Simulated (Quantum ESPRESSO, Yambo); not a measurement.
Two runs on AlN (honeycomb monolayer).

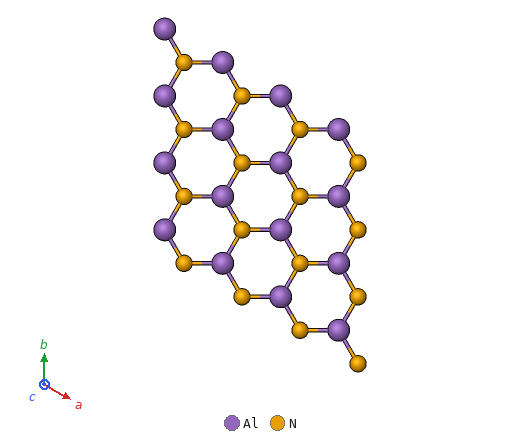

The structure (aluminium purple, nitrogen orange). 4×4×1 cells are drawn.

The cell holds 2 atoms: 1 Al and 1 N. Its edges and angles: a = 3.127 Å, b = 3.127 Å, c = 14.000 Å, α = 90.0°, β = 90.0°, γ = 120.0°. Vacuum lies along c.

```xyz
2
Lattice="3.1274 0.0000 0.0000 -1.5637 2.7084 0.0000 0.0000 0.0000 14.0000" Properties=species:S:1:pos:R:3
Al    0.0000    1.8056    7.0000
N     1.5637    0.9028    7.0000
```

The structure was relaxed with PBE. The runs that relaxed it are not among those shown.

The first (Yambo, G0W0 on PBE, norm-conserving files, 9×9×1 mesh, 59 bands, screening to 108.8 eV, Godby-Needs plasmon pole) moved the gap on the mesh from 2.91 eV to 5.04 eV.

**Question.** What gap does the second give (Yambo, evGW0 on PBE, norm-conserving files, 9×9×1 mesh, 59 bands, screening to 108.8 eV, Godby-Needs plasmon pole, carried to self-consistency)?

5.28 eV, that is +0.24 eV from the first. Updating the levels in G widens the gap a little.

Measured cost of this study's runs, whether or not they are used above (PBE, AlN, 2 atoms, cutoff 72 Ry), all on 4 MPI ranks of Arm Neoverse V1, shared host:

| program | run | k-mesh | bands | screening cutoff | frequencies | wall time |
| --- | --- | --- | --- | --- | --- | --- |
| Quantum ESPRESSO's pw.x | SCF | 12×12×1 | – | – | – | 7.7 s |
| Quantum ESPRESSO's pw.x | states at fixed density | 9×9×1 | 59 | – | – | 10 s |

Each time is that of one step. Some steps read the files of earlier runs, which need not all be listed here.

[Paths, hosts, dates, memory and timing lines, banners, echoed tables and standing remarks are left out of the program output.]

[Logs are printed without paths, hosts, clocks, repeated set-up lines and the standing remarks that a program may print on its own settings, such as how far it seeks lower states.]

[Runs of the session that timed out or met a known fault of the program may be left out.]

[Hosts, paths, dates, database ids (printed as entryN), source tags and the programs' standing remarks are cut or masked in the printed files.]

[This study's Quantum ESPRESSO runs used version 7.5.]
